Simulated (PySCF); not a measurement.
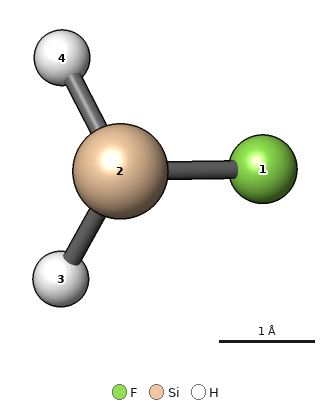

Fig. 1: The structure as given in the input (ball-and-stick view, seen on its broad side; atoms are numbered from 1 in the order of the input).

## SiH2F (charge −1): geometry relaxation

- system: SiH2F, charge −1, SMILES F[SiH2-]
- method: PBE0-D3(BJ)/ma-def2-SVP geometry optimisation, gas phase (PySCF 2.14.0)

## The input
```
{"job": {"xc": "PBE0", "basis": "ma-def2-SVP", "d3": "d3bj", "grid": 1, "kind": "geom"}, "charge": -1, "multiplicity": 1}
F      1.434988    -0.208520    -0.190650
Si    -0.087082     0.019088     0.580863
H     -0.833663    -1.053417    -0.212000
H     -0.493774     1.252395    -0.223921
```

The first line tells a small driver script what to run in PySCF; the rest is the geometry in Å.

Command:
```bash
OMP_NUM_THREADS=1 python <driver script> task.json out
```

## What the program printed
```
step   0  E = -390.19634506  max force = 0.015631
step   1  E = -390.19772716  max force = 0.006930
step   2  E = -390.19793598  max force = 0.000447
step   3  E = -390.19793823  max force = 0.000226
optimisation converged
```

## Trajectory as extended XYZ (Å, eV, eV/Å), 4 frames, from step=0 to step=3
```
4
Properties=species:S:1:pos:R:3:forces:R:3 step=0 energy=-10617.78337
F     1.4350   -0.2085   -0.1906    0.4103  -0.0590  -0.1184
Si   -0.0871    0.0191    0.5809    0.2438  -0.0392   0.8038
H    -0.8337   -1.0534   -0.2120   -0.3433  -0.0777  -0.3394
H    -0.4938    1.2524   -0.2239   -0.3108   0.1760  -0.3460
4
Properties=species:S:1:pos:R:3:forces:R:3 step=1 energy=-10617.82098
F     1.4957   -0.2110   -0.1486   -0.1532   0.0227   0.0743
Si   -0.0573    0.0143    0.6228   -0.0617   0.0088  -0.3563
H    -0.8692   -1.0185   -0.2551    0.1286   0.1294   0.1397
H    -0.5471    1.2262   -0.2652    0.0863  -0.1609   0.1424
4
Properties=species:S:1:pos:R:3:forces:R:3 step=2 energy=-10617.82666
F     1.4878   -0.2074   -0.1474   -0.0230   0.0038   0.0042
Si   -0.0631    0.0146    0.6115    0.0041   0.0011  -0.0068
H    -0.8594   -1.0149   -0.2508    0.0098   0.0010   0.0006
H    -0.5431    1.2183   -0.2596    0.0091  -0.0059   0.0020
4
Properties=species:S:1:pos:R:3:forces:R:3 step=3 energy=-10617.82672
F     1.4858   -0.2049   -0.1450    0.0106  -0.0011  -0.0028
Si   -0.0648    0.0146    0.6117   -0.0116   0.0009   0.0019
H    -0.8560   -1.0167   -0.2526    0.0011   0.0011   0.0008
H    -0.5428    1.2176   -0.2604    0.0000  -0.0009   0.0001
```

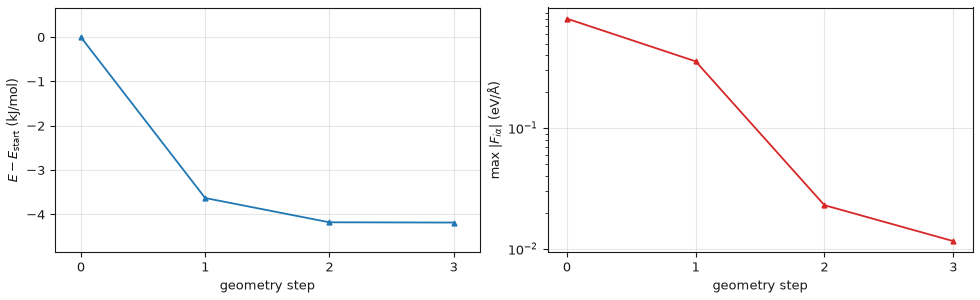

Fig. 2: Progress of the relaxation, step by step (steps are counted from 0).

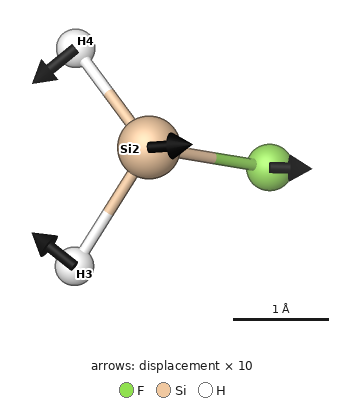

Fig. 3: The starting structure with the displacements as black arrows, magnified 10 times (ball-and-stick view, seen at a tilt). The two geometries are laid on each other by the best rigid fit. The largest moves after the best rigid fit, 0.060 Å, are those of H3 and H4. Largest moves by element: H 0.060 Å, Si 0.051 Å, F 0.046 Å. Distances before and after: Si2–H3 1.528 → 1.561 Å, F1–Si2 1.722 → 1.739 Å. Among the angles that change: H3–Si2–H4 99.4° → 92.6°. The energy falls by 4.18 kJ/mol in 3 geometry steps. The largest force component goes from 0.8 to 0.012 eV/Å. (Atoms are counted from 1 in the order of the input.)

## Summary

| quantity | value |
| --- | --- |
| outcome | converged |
| total energy | −390.197938 hartree |
| point group | Cs |
| hardware | 1 CPU thread, shared host |
| wall time | 1.7 s |
| peak memory | 0.26 GiB |

Hardware used: one thread of Intel Xeon 6975P-C. The machine was shared with other jobs.
